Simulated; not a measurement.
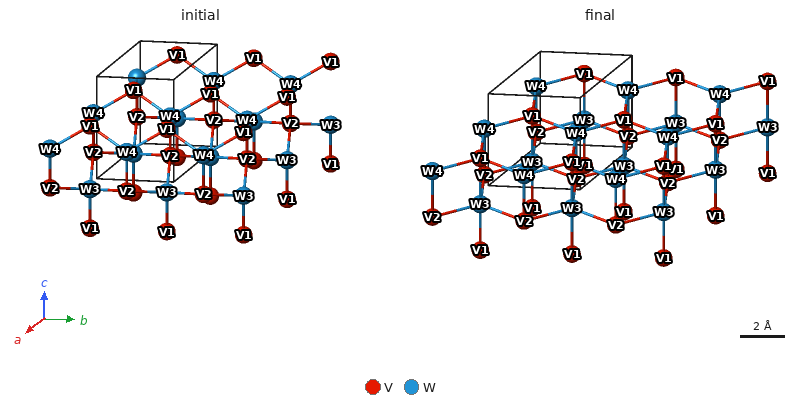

The structure of crystalline VW (built on the wurtzite_186 type) (coarse preliminary run) before (left) and after (right) a relaxation, at one scale.

A ball-and-stick model of the cell of the calculation, repeated 3 × 3 × 1 with one cell outlined, seen from a free direction.

Case: wurtzite type (P6_3mc, No. 186).

The calculation used DFT PBE, scalar-relativistic, plane waves, PAW. (plane-wave cutoff 420 eV; k-point mesh 6 × 6 × 4; occupations gaussian; smearing width 0.1 eV; no spin polarisation; cell and atoms relaxed; force threshold 0.04 eV/Å; at most 70 steps)

**Describe what moved and what it gained.**

The largest moves relative to the cell, 0.30 Å, are those of V1, V2, W3 and W4. W4 goes along +c. Largest moves by element: W 0.30 Å, V 0.30 Å. The drawn cell changes as follows: a = b 3.540 → 4.226 Å (+19.4 %), c 5.669 → 5.086 Å (−10.3 %); the volume changes by +27.9 %. Among the contacts that change: V1–W3 3.503 → 2.543 Å, V1–W3 (another image) 2.166 → 2.543 Å, V1–W4 2.150 → 2.440 Å. New bonds form: V1–W3 (3.50 → 2.54 Å), V2–W4 (3.50 → 2.54 Å). Bond angles that change, for instance: V1–W3–V2 108.1° → 90.0°, W3–V1–W4 108.1° → 90.0°, V2–W3–V2 110.8° → 120.0°. The space group (tolerance 0.01 Å) goes from P6_3mc (No. 186) to P6_3/mmc (No. 194). The energy falls by 1858 meV per atom in 9 accepted moves (11 points after the start). The largest force component goes from 0.051 to under 0.0001 eV/Å. Pressure: 63.43 GPa at the start and 0.03 GPa at the end. At 2 points the geometry stayed and the basis and grid were re-selected for the new cell (energy shift of 30.9 meV per atom at most each time). The run took 93 s on 1 thread of Intel(R) Xeon(R) Platinum 8259CL CPU @ 2.50GHz (Skylake/Cascade Lake), on a shared host, peak memory 0.41 GiB.
